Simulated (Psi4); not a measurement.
## Property calculation of SiH$_{2}$Cl

System: SiH$_{2}$Cl, multiplicity 2, SMILES [SiH2]Cl.
Method: VV10/2ZaPa-NR, UKS, sfX2C (Psi4 1.11).

The geometry comes from this level: GFN2-xTB.

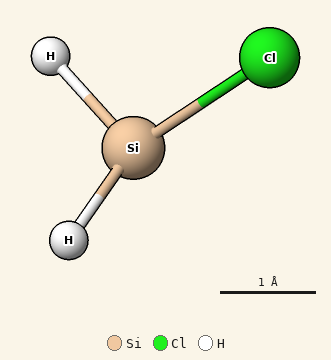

*The structure as given in the input (ball-and-stick view, seen at a tilt).*

**The input (calc.dat)**
```
memory 1.6 GB

molecule {
  0 2
  Si
  Cl 1 2.022199
  H 1 1.451404 2 110.31601
  H 1 1.451443 3 114.90425 2 125.23636
  units angstrom
  symmetry c1
}

set basis 2ZaPa-NR
set reference uks
set scf_type df
set print 2
set orbital_optimizer_package ooo
set relativistic x2c

E, wfn = energy("vv10", return_wfn=True)
oeprop(wfn, "ESP_AT_NUCLEI", "MBIS_CHARGES", "DIPOLE", "NO_OCCUPATIONS", "LOWDIN_CHARGES", title="VV10")
```

Run as:
```bash
psi4 -n 1 calc.dat calc.out
```

**Output**
```
Psi4 1.11 release

Relativistic analytic gradients are not implemented yet, re-routing to finite differences.

   => Loading Basis Set <=

    Name: 2ZAPA-NR
    Role: ORBITAL
    Keyword: BASIS

         ---------------------------------------------------------
                                   SCF
                              UKS Reference
                        1 Threads,   1525 MiB Core
         ---------------------------------------------------------

  ==> Geometry <==

    Molecular point group: c1
    Full point group: C1

    Geometry (in Angstrom), charge = 0, multiplicity = 2:

       Center              X                  Y                   Z               Mass
    ------------   -----------------  -----------------  -----------------  -----------------
         SI           0.016681975799    -0.008132832590    -1.072976933081    27.976926534650
         CL           0.016681975799    -0.008132832590     0.949222066919    34.968852682000
         H            0.016681975799     1.352982161681    -1.576901077755     1.007825032230
         H           -1.058588985384    -0.845029423601    -1.573060164394     1.007825032230

  Running in c1 symmetry.

  Rotational constants: A =      4.60224  B =      0.24285  C =      0.23483 [cm^-1]
  Rotational constants: A = 137971.57162  B =   7280.47428  C =   7039.97285 [MHz]
  Nuclear repulsion =   78.978704108725836

  Charge       = 0
  Multiplicity = 2
  Electrons    = 33
  Nalpha       = 17
  Nbeta        = 16

  ==> Algorithm <==

  SCF Algorithm Type is DF.
  DIIS enabled.
  MOM disabled.
  Fractional occupation disabled.
  Guess Type is SAD.
  Energy threshold   = 1.00e-06
  Density threshold  = 1.00e-06
  Integral threshold = 1.00e-12

  ==> Primary Basis <==

  -AO BASIS SET INFORMATION:
    Name                   = 2ZAPA-NR
    Blend                  = 2ZAPA-NR
    Total number of shells = 30
    Number of primitives   = 87
    Number of AO           = 70
    Number of SO           = 66
    Maximum AM             = 2
    Spherical Harmonics    = TRUE

  -Contraction Scheme:
    Atom   Type   All Primitives // Shells:
   ------ ------ --------------------------
       1    SI     21s 13p 2d // 5s 4p 2d
       2    CL     22s 13p 2d // 5s 4p 2d
       3     H     6s 1p // 3s 1p
       4     H     6s 1p // 3s 1p

  ==> DFT Potential <==

   => LibXC <=

    Version 7.1.2

   => Composite Functional: VV10 <=

    VV10 GGA Exchange-Correlation Functional

    Deriv               =              1
    GGA                 =           TRUE
    Meta                =          FALSE

    Exchange Hybrid     =          FALSE
    MP2 Hybrid          =          FALSE

   => Exchange Functionals <=

   => Correlation Functionals <=

    1.0000   Perdew, Burke & Ernzerhof

   => LibXC Density Thresholds  <==

    XC_GGA_XC_VV10:  1.00E-15

   => VV10 Non-Local Parameters <=

    VV10 B              =     5.9000E+00
    VV10 C              =     9.3000E-03

   => XC_GGA_XC_VV10 Functional <=

    Vydrov and Van Voorhis
    GGA   =           TRUE
    Meta  =          FALSE
    LRC   =          FALSE
    Alpha =   1.000000E+00
    Omega =   0.000000E+00

   => Molecular Quadrature <=

    Radial Scheme          =       TREUTLER
    Pruning Scheme         =           NONE
    Nuclear Scheme         =       TREUTLER

    Blocking Scheme        =         OCTREE
    BS radius alpha        =              1
    Pruning alpha          =              1
    Radial Points          =             75
    Spherical Points       =            302
    Total Points           =          88420
    Total Blocks           =            725
    Max Points             =            256
    Max Functions          =             66
    Weights Tolerance      =       1.00E-15

   => Loading Basis Set <=

    Name: (2ZAPA-NR AUX)
    Role: JKFIT
    Keyword: DF_BASIS_SCF

   => Loading Basis Set <=

    Name: (2ZAPA-NR AUX)
    Role: DECON
    Keyword: BASIS_RELATIVISTIC

  ==> Integral Setup <==

  DFHelper Memory: AOs need 0.014 GiB; user supplied 0.974 GiB.
  SCF_SUBTYPE=INCORE selected. In-core MEM_DF algorithm will be used.
  Using in-core AOs.

  ==> MemDFJK: Density-Fitted J/K Matrices <==

    J tasked:                   Yes
    K tasked:                    No
    wK tasked:                   No
    Memory [MiB]:               997
    Algorithm:                 Core
    Schwarz Cutoff:           1E-12
    Mask sparsity (%):       0.2755
    Fitting Condition:        1E-10

   => Auxiliary Basis Set <=

  -AO BASIS SET INFORMATION:
    Name                   = (2ZAPA-NR AUX)
    Blend                  = AUG-CC-PVTZ-JKFIT
    Total number of shells = 112
    Number of primitives   = 112
    Number of AO           = 470
    Number of SO           = 384
    Maximum AM             = 4
    Spherical Harmonics    = TRUE

  -Contraction Scheme:
    Atom   Type   All Primitives // Shells:
   ------ ------ --------------------------
       1    SI     14s 12p 10d 4f 2g // 14s 12p 10d 4f 2g
       2    CL     14s 12p 10d 4f 2g // 14s 12p 10d 4f 2g
       3     H     5s 4p 3d 2f // 5s 4p 3d 2f
       4     H     5s 4p 3d 2f // 5s 4p 3d 2f

  Cached 100.0% of DFT collocation blocks in 0.144 [GiB].

 OEINTS: Using relativistic (X2C) overlap, kinetic, and potential integrals.
         ------------------------------------------------------------
         Spin-Free X2C Integrals at the One-Electron Level (SFX2C-1e)
         ------------------------------------------------------------

  ==> X2C Options <==

    Computational Basis: 2ZAPA-NR
    X2C Basis: (2ZAPA-NR AUX)
    The X2C Hamiltonian will be computed in the X2C Basis

    Comparing only 66 out of 126 elements of H_Dirac

    The 1-norm of |H_X2C - H_Dirac| is: 114.251824219956

    WARNING: The X2C and Dirac Hamiltonians have substatially different eigenvalues!
             This is probably caused by the recontraction of the basis set.

  Minimum eigenvalue in the overlap matrix is 2.4838789762E-03.
  Reciprocal condition number of the overlap matrix is 3.6254698491E-04.
    Using symmetric orthogonalization.

  ==> Pre-Iterations <==

  SCF Guess: Superposition of Atomic Densities via on-the-fly atomic UHF (no occupation information).

   -------------------------
    Irrep   Nso     Nmo
   -------------------------
     A         66      66
   -------------------------
    Total      66      66
   -------------------------

  ==> Iterations <==

                           Total Energy        Delta E     RMS |[F,P]|

   @DF-UKS iter SAD:  -753.01418804328648   -7.53014e+02   0.00000e+00
   @DF-UKS iter   1:  -753.12962841759247   -7.53130e+02   4.89916e-03 ADIIS+DIIS
   @DF-UKS iter   2:  -753.14417440147133   -1.45460e-02   4.80438e-03 EDIIS+DIIS
   @DF-UKS iter   3:  -753.20579659918360   -6.16222e-02   8.85982e-04 EDIIS+DIIS
   @DF-UKS iter   4:  -753.20740472237594   -1.60812e-03   2.76736e-04 EDIIS+DIIS
   @DF-UKS iter   5:  -753.20756998249874   -1.65260e-04   1.11454e-04 EDIIS+DIIS
   @DF-UKS iter   6:  -753.20760809124363   -3.81087e-05   1.40771e-05 DIIS
   @DF-UKS iter   7:  -753.20760865201044   -5.60767e-07   4.29538e-06 DIIS
   @DF-UKS iter   8:  -753.20760868905256   -3.70421e-08   2.02069e-06 DIIS
   @DF-UKS iter   9:  -753.20760869821618   -9.16361e-09   2.48442e-07 Converged
  Energy and wave function converged.

  ==> Post-Iterations <==

   Electrons on quadrature grid:
      Nalpha   =   16.9999987660 ; deviation = -1.234e-06
      Nbeta    =   15.9999991672 ; deviation = -8.328e-07
      Ntotal   =   32.9999979331 ; deviation = -2.067e-06

   @Spin Contamination Metric:   1.548988413E-03
   @S^2 Expected:                7.500000000E-01
   @S^2 Observed:                7.515489884E-01
   @S   Expected:                5.000000000E-01
   @S   Observed:                5.000000000E-01

    Orbital Energies [Eh]
    ---------------------

    Alpha Occupied:

       1A   -101.221035     2A    -65.767971     3A     -9.261643
       4A     -7.024448     5A     -7.018753     6A     -7.017533
       7A     -5.129414     8A     -3.518265     9A     -3.516139
      10A     -3.512469    11A     -0.778471    12A     -0.499633
      13A     -0.368228    14A     -0.358457    15A     -0.321107
      16A     -0.292012    17A     -0.190412

    Alpha Virtual:

      18A     -0.044213    19A     -0.017051    20A      0.011843
      21A      0.020099    22A      0.022437    23A      0.026869
      24A      0.048993    25A      0.067136    26A      0.078928
      27A      0.085642    28A      0.100238    29A      0.111182
      30A      0.159663    31A      0.243415    32A      0.246196
      33A      0.293517    34A      0.325355    35A      0.326367
      36A      0.361652    37A      0.450978    38A      0.454925
      39A      0.553121    40A      0.557469    41A      0.625326
      42A      0.629619    43A      0.658107    44A      0.667590
      45A      0.769114    46A      0.771955    47A      0.817007
      48A      0.899990    49A      0.914560    50A      1.268624
      51A      1.402670    52A      1.514181    53A      1.545273
      54A      1.649581    55A      1.923283    56A      2.044999
      57A      2.286361    58A      2.298770    59A      2.325500
      60A      2.449384    61A      2.454260    62A      4.392000
      63A      4.393311    64A      4.444057    65A      4.458748
      66A      4.617058

    Beta Occupied:

       1A   -101.220454     2A    -65.765603     3A     -9.261056
       4A     -7.023874     5A     -7.017376     6A     -7.017230
       7A     -5.125726     8A     -3.514688     9A     -3.510279
      10A     -3.509482    11A     -0.775217    12A     -0.485995
      13A     -0.362870    14A     -0.352998    15A     -0.312080
      16A     -0.289389

    Beta Virtual:

      17A     -0.130556    18A     -0.032258    19A     -0.008909
      20A      0.025732    21A      0.031082    22A      0.031631
      23A      0.042784    24A      0.056423    25A      0.075999
      26A      0.084784    27A      0.094997    28A      0.106341
      29A      0.116273    30A      0.165376    31A      0.265417
      32A      0.269466    33A      0.301629    34A      0.336511
      35A      0.363292    36A      0.390724    37A      0.469927
      38A      0.470275    39A      0.557560    40A      0.563140
      41A      0.631867    42A      0.636299    43A      0.668028
      44A      0.687533    45A      0.773497    46A      0.776151
      47A      0.825232    48A      0.910100    49A      0.919672
      50A      1.273849    51A      1.411841    52A      1.522864
      53A      1.554390    54A      1.656798    55A      1.935003
      56A      2.056614    57A      2.296449    58A      2.307918
      59A      2.338103    60A      2.453781    61A      2.457967
      62A      4.392536    63A      4.393848    64A      4.445393
      65A      4.458883    66A      4.617806

    Final Occupation by Irrep:
              A
    DOCC [    16 ]
    SOCC [     1 ]
    NA   [    17 ]
    NB   [    16 ]

  @DF-UKS Final Energy:  -753.20760869821981

   => Energetics <=

    Nuclear Repulsion Energy =             78.9787041087258359
    One-Electron Energy =               -1196.7655524642354976
    Two-Electron Energy =                 415.0615695084965182
    DFT Exchange-Correlation Energy =     -50.6228613404405792
    Empirical Dispersion Energy =           0.0000000000000000
    VV10 Nonlocal Energy =                  0.1405314892339499
    Total Energy =                       -753.2076086982198149

  UHF NO Occupations:
  HONO-2 :   15  A 1.9998973
  HONO-1 :   16  A 1.9994670
  HONO-0 :   17  A 1.0000000
  LUNO+0 :   18  A 0.0005330
  LUNO+1 :   19  A 0.0001027
  LUNO+2 :   20  A 0.0000950
  LUNO+3 :   21  A 0.0000346

Computation Completed

Properties will be evaluated at   0.000000,   0.000000,   0.000000 [a0]

Properties computed using the SCF density matrix

 Multipole Moments:

 ------------------------------------------------------------------------------------
     Multipole            Electronic (a.u.)      Nuclear  (a.u.)        Total (a.u.)
 ------------------------------------------------------------------------------------

 L = 1.  Multiply by 2.5417464519 to convert [e a0] to [Debye]
 Dipole X            :          0.9129912           -0.9916636           -0.0786723
 Dipole Y            :         -0.4443001            0.4834579            0.0391579
 Dipole Z            :          3.4338878           -3.8453341           -0.4114463
 Magnitude           :                                                    0.4207264

 ------------------------------------------------------------------------------------

	total time  =         17 seconds =       0.28 minutes

Properties will be evaluated at   0.000000,   0.000000,   0.000000 [a0]

Properties computed using the VV10 density matrix

 Electrostatic potentials at the nuclear coordinates:
 ---------------------------------------------
   Center     Electrostatic Potential (a.u.)
 ---------------------------------------------
    1 SI           -49.230728994499
    2 CL           -64.435725405357
    3  H            -1.084158306685
    4  H            -1.084304392501
 ---------------------------------------------

 Multipole Moments:

 ------------------------------------------------------------------------------------
     Multipole            Electronic (a.u.)      Nuclear  (a.u.)        Total (a.u.)
 ------------------------------------------------------------------------------------

 L = 1.  Multiply by 2.5417464519 to convert [e a0] to [Debye]
 Dipole X            :          0.9129912           -0.9916636           -0.0786723
 Dipole Y            :         -0.4443001            0.4834579            0.0391579
 Dipole Z            :          3.4338878           -3.8453341           -0.4114463
 Magnitude           :                                                    0.4207264

 ------------------------------------------------------------------------------------
  Lowdin Charges: (a.u.)
   Center  Symbol    Alpha    Beta     Spin     Total
       1    SI     7.27867  6.42673  0.85194  0.29460
       2    CL     8.62806  8.53145  0.09660 -0.15951
       3     H     0.54666  0.52089  0.02577 -0.06755
       4     H     0.54661  0.52093  0.02569 -0.06754

  Total alpha = 17.00000, Total beta = 16.00000, Total charge = -0.00000
  ==> Computing MBIS Charges <==

  Electron Count from Grid (Expected Number): 33.00000 (33.00000)
  Difference: -0.00000

  MBIS Charges: (a.u.)
   Center  Symbol  Z      Pop.       Charge
      1      SI   14   13.511334    0.488666
      2      CL   17   17.253719   -0.253719
      3       H    1    1.117412   -0.117412
      4       H    1    1.117533   -0.117533

  MBIS Dipoles: [e a0]
   Center  Symbol  Z        X           Y           Z
      1      SI   14   -0.226136    0.111027    0.102499
      2      CL   17   -0.012046    0.005686    0.309445
      3       H    1    0.005181    0.110899   -0.038615
      4       H    1   -0.084498   -0.072331   -0.038091

  MBIS Quadrupoles: [e a0^2]
   Center  Symbol  Z      XX        XY        XZ        YY        YZ        ZZ
      1      SI   14   -9.0515    0.2160    0.1625   -8.7155   -0.0788   -8.5831
      2      CL   17   -9.7277    0.0126    0.0428   -9.7077   -0.0214   -9.6753
      3       H    1   -0.8111    0.0183    0.0057   -0.7874    0.0013   -0.7712
      4       H    1   -0.8142    0.0160    0.0024   -0.7846   -0.0053   -0.7714

  MBIS Octupoles: [e a0^3]
   Center  Symbol  Z      XXX       XXY       XXZ       XYY       XYZ       XZZ       YYY       YYZ       YZZ       ZZZ
      1      SI   14   -1.7251    0.9291    0.9936   -0.3878   -0.1133   -0.5306    0.1096    0.8194    0.2584   -1.4266
      2      CL   17   -0.0889    0.0451    0.3509   -0.0207   -0.0617   -0.0879    0.0072    0.2550    0.0427    2.2498
      3       H    1    0.0138    0.0770   -0.0108   -0.0013   -0.0028    0.0059    0.1326    0.0016    0.0502   -0.0722
      4       H    1   -0.1324   -0.0139   -0.0001   -0.0256    0.0052   -0.0362   -0.1248   -0.0085   -0.0356   -0.0714

  MBIS Radial Moments:
   Center  Symbol  Z      [a0^2]      [a0^3]      [a0^4]
      1      SI   14   26.350113   79.945096   303.784061
      2      CL   17   29.110730   70.134444   205.575854
      3       H    1    2.369691    4.870278   12.011615
      4       H    1    2.370139    4.871439   12.015107

  MBIS Valence Widths: [a0]
   Center  Symbol  Z     Width
      1      SI   14    0.689809
      2      CL   17    0.527387
      3       H    1    0.425876
      4       H    1    0.425892

  MBIS Valence Charges: (a.u.)
   Center  Symbol  Z     Charge
      1      SI   14   -4.325198
      2      CL   17   -8.649158
      3       H    1   -1.117412
      4       H    1   -1.117533
  Natural Orbital Occupations:

  Alpha Occupations:
  HONO-2 :   15  A    1.000
  HONO-1 :   16  A    1.000
  HONO-0 :   17  A    1.000
  LUNO+0 :   18  A    0.000
  LUNO+1 :   19  A    0.000
  LUNO+2 :   20  A    0.000
  LUNO+3 :   21  A    0.000

  Beta Occupations:
  HONO-2 :   14  A    1.000
  HONO-1 :   15  A    1.000
  HONO-0 :   16  A    1.000
  LUNO+0 :   17  A    0.000
  LUNO+1 :   18  A    0.000
  LUNO+2 :   19  A    0.000
  LUNO+3 :   20  A    0.000

  Total Occupations:
  HONO-2 :   14  A    2.000
  HONO-1 :   15  A    2.000
  HONO-0 :   16  A    2.000
  LUNO+0 :   17  A    1.000
  LUNO+1 :   18  A    0.000
  LUNO+2 :   19  A    0.000
  LUNO+3 :   20  A    0.000

    Psi4 run time: 0:00:17.18
```

**Summary**

| quantity | value |
| --- | --- |
| outcome | converged |
| total energy | −753.207609 hartree |
| basis functions | 66 |
| ⟨S²⟩ | 0.752 |
| dipole moment | 1.07 D |
| hardware | 1 thread of AMD EPYC (Zen 5), 16 GiB of memory available, shared host |
| wall time | 18 s |
| peak memory | 0.35 GiB |

**Notes**

Settings chosen away from the usual ones: print set to 2; orbital_optimizer_package set to ooo.
